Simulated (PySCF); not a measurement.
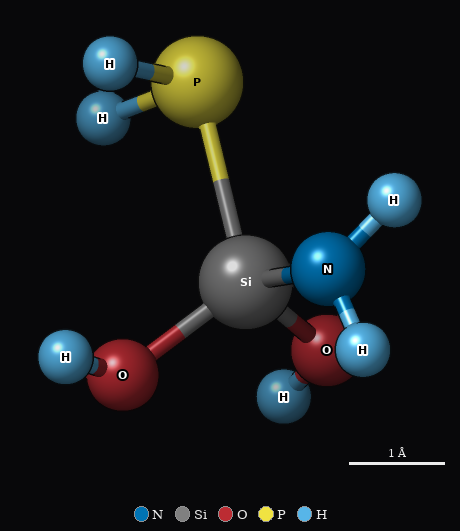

The structure as given in the input (ball-and-stick view, seen at a tilt). Bond lengths as drawn: H–N 1.01 Å, H–O 0.95 Å, H–P 1.38 Å, N–Si 1.72 Å, O–Si 1.63 to 1.64 Å and P–Si 2.25 Å.

## Spin–spin coupling calculation of SiPNH6O2

SiPNH6O2, SMILES N[Si](O)(O)P, computed with BP86/def2-SVPD indirect spin-spin coupling, non-relativistic, gas phase (PySCF 2.14.0).

The run did not end well. The geometry comes from this level: GFN2-xTB.

Input file
```
{"job": {"kind": "j", "xc": "BP86", "basis": "def2-SVPD", "scf": {"diis": false, "max_cycle": 99}}, "charge": 0, "multiplicity": 1}
N     -1.054817    -1.086056    -0.785763
Si    -0.163167     0.237408    -0.135852
O     -0.811817     0.671344     1.301903
O     -0.251578     1.580158    -1.049215
P      1.969388    -0.469520    -0.025899
H     -0.644990    -1.580249    -1.561212
H     -2.035826    -0.936317    -0.963543
H     -0.938418     0.005442     1.971430
H     -0.168574     2.436206    -0.637454
H      1.744162    -1.373088     0.997356
H      2.361062     0.517342     0.862286
```

The first line tells a small driver script what to run in PySCF; the rest is the geometry in Å.

Machine: 1 CPU thread, shared host.

Launch command:
```bash
OMP_NUM_THREADS=1 python <driver script> task.json out
```

What the program printed
```
final grid: 89496 points
cycle   1  E = -839.2652608452  dE =  6.370e-01  |g| = 1.142e+00  |ddm| = 4.404e+00
cycle   2  E = -838.3357285361  dE =  9.295e-01  |g| = 2.397e+00  |ddm| = 4.548e+00
cycle   3  E = -836.4544871004  dE =  1.881e+00  |g| = 3.874e+00  |ddm| = 5.964e+00
cycle   4  E = -807.7017767943  dE =  2.875e+01  |g| = 7.908e+00  |ddm| = 2.062e+01
cycle   5  E = -804.4636333494  dE =  3.238e+00  |g| = 8.256e+00  |ddm| = 2.728e+01
cycle   6  E = -705.0368756539  dE =  9.943e+01  |g| = 1.060e+01  |ddm| = 1.191e+02
cycle   7  E = -661.6295715773  dE =  4.341e+01  |g| = 1.072e+01  |ddm| = 1.317e+02
cycle   8  E = -585.0535820803  dE =  7.658e+01  |g| = 1.254e+01  |ddm| = 5.753e+02
cycle   9  E = -657.5140462694  dE = -7.246e+01  |g| = 1.084e+01  |ddm| = 5.744e+02
cycle  10  E = -543.6804005514  dE =  1.138e+02  |g| = 1.118e+01  |ddm| = 6.740e+02
[... 79 cycles left out ...]
cycle  90  E = -544.3992637997  dE =  1.133e+02  |g| = 1.094e+01  |ddm| = 6.770e+02
cycle  91  E = -657.6826511160  dE = -1.133e+02  |g| = 1.069e+01  |ddm| = 6.770e+02
cycle  92  E = -544.3992637996  dE =  1.133e+02  |g| = 1.094e+01  |ddm| = 6.770e+02
cycle  93  E = -657.6826511160  dE = -1.133e+02  |g| = 1.069e+01  |ddm| = 6.770e+02
cycle  94  E = -544.3992637996  dE =  1.133e+02  |g| = 1.094e+01  |ddm| = 6.770e+02
cycle  95  E = -657.6826511160  dE = -1.133e+02  |g| = 1.069e+01  |ddm| = 6.770e+02
cycle  96  E = -544.3992637997  dE =  1.133e+02  |g| = 1.094e+01  |ddm| = 6.770e+02
cycle  97  E = -657.6826511160  dE = -1.133e+02  |g| = 1.069e+01  |ddm| = 6.770e+02
cycle  98  E = -544.3992637996  dE =  1.133e+02  |g| = 1.094e+01  |ddm| = 6.770e+02
cycle  99  E = -657.6826511160  dE = -1.133e+02  |g| = 1.069e+01  |ddm| = 6.770e+02
SCF not converged, last energy = -657.6826511160
```

What the run reported

```json
{"quantity": "outcome", "value": "not converged"}
{"quantity": "total energy", "value": "−657.682651 hartree"}
{"quantity": "HOMO", "value": "−132.83 eV"}
{"quantity": "LUMO", "value": "−127.61 eV"}
{"quantity": "dipole moment", "value": "205.91 D"}
{"quantity": "wall time", "value": "97 s"}
{"quantity": "peak memory", "value": "0.59 GiB"}
```

Diagnosis

Some settings of this run were drawn to be unusual or wrong. The run did not converge. At least one of its steps failed, so the values that rest on that step are not results.

Hardware: one thread of Arm Neoverse V1. The machine was shared with other jobs.
